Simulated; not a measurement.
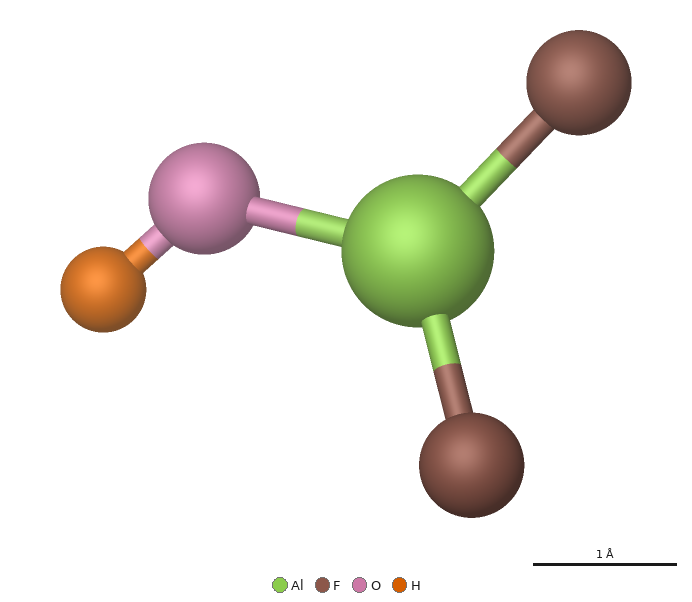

A ball-and-stick model of a molecule.

What does the picture show?

It has 5 atoms: 1 aluminium, 2 fluorine, 1 hydrogen and 1 oxygen (AlF₂HO). This geometry has Cs symmetry. All atoms lie on one plane. Coordination: 1 Al trigonal planar; 1 O bent.

The parts below concern this one geometry. Atoms keep their numbers from picture to picture. Computed geometry: PBE0-D4/def2-TZVP optimisation.

**Charges**

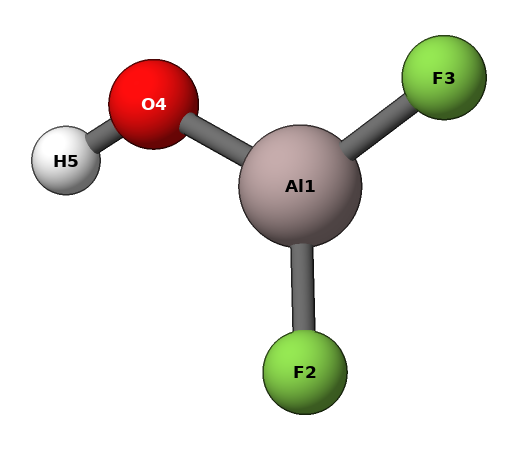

The questions are on Mulliken charges. Properties computed with RKS PBE0-D4/def2-TZVP.

**Which atom carries the highest charge (most positive or least negative)?**

Al1 (0.87 e).

**And the lowest?**

O4 (−0.53 e).

Give the Mulliken charges atom by atom.

```tsv
atom	value (e)
Al1	0.87
F2	−0.34
F3	−0.33
O4	−0.53
H5	0.33
```

**Electronic properties**

Properties computed with RKS PBE0-D4/def2-TZVPP.

What does the calculation give?

- HOMO energy (Kohn–Sham orbital): −9.95 eV
- LUMO energy (Kohn–Sham orbital): −1.09 eV
- HOMO–LUMO gap: 8.86 eV

**Dipole moment**

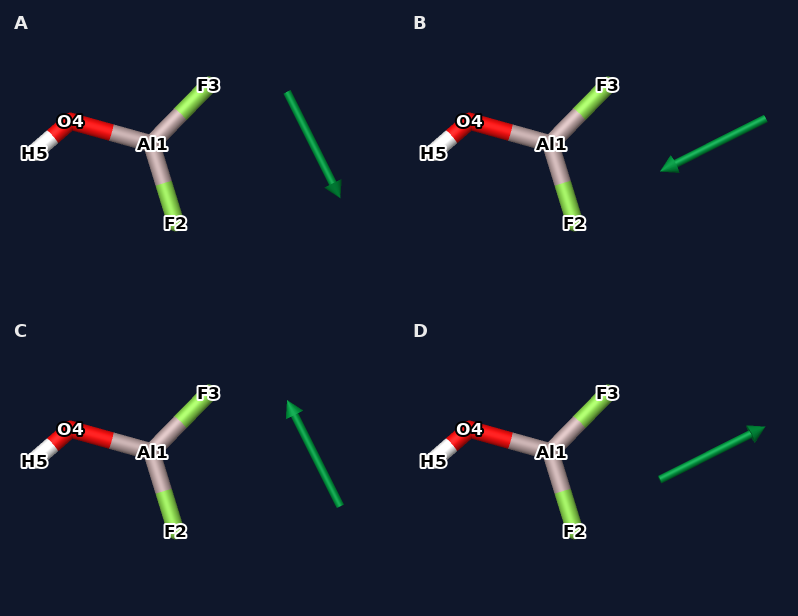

The same molecule four times, each with an arrow. Level of theory: RKS PBE0-D4/def2-TZVP.

**Which arrow points along the dipole moment, from the negative to the positive end?**

B. The dipole moment is 2.00 D; it points from the side of F3 to the side of H5 (the outermost atoms at the two ends).

**Vibrations**

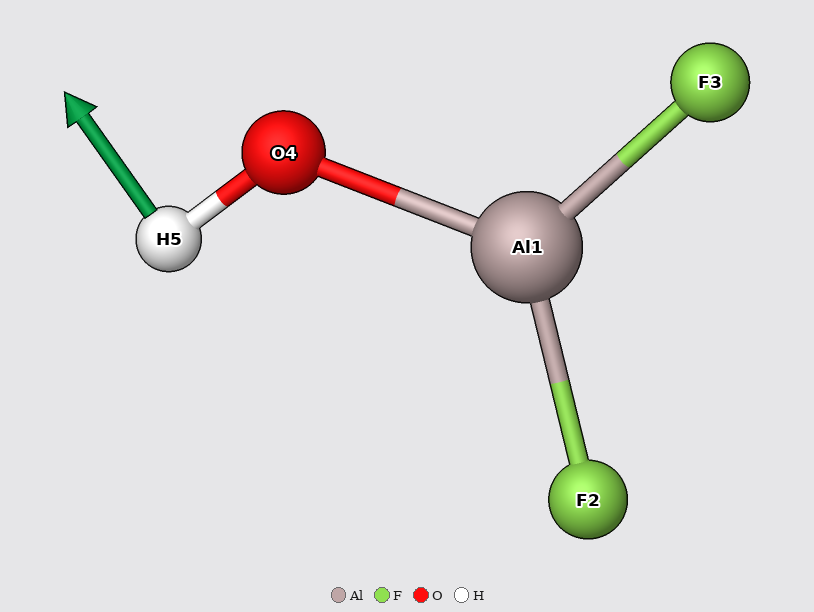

The arrows show one normal mode. Harmonic vibrations computed with RKS PBE0-D4/def2-TZVP at a stationary point of the same level.

**Describe the motion.**

Mostly Al–O–H bending.

**Estimate its harmonic wavenumber.**

627 cm⁻¹; it is mode 5 of 9 counted from the lowest.

Mulliken values depend strongly on the basis set and can even reverse the polarity of a bond.

Wall time of the runs with 5 atoms in the input: PBE0-D4/def2-TZVPP, 0.8 s; PBE0-D4/def2-TZVP relaxation, 8 s; PBE0-D4/def2-TZVP vibrational analysis, 20 s. They ran on 4 threads (processor not recorded). Each time covers all that its run computed. The program was a development build.
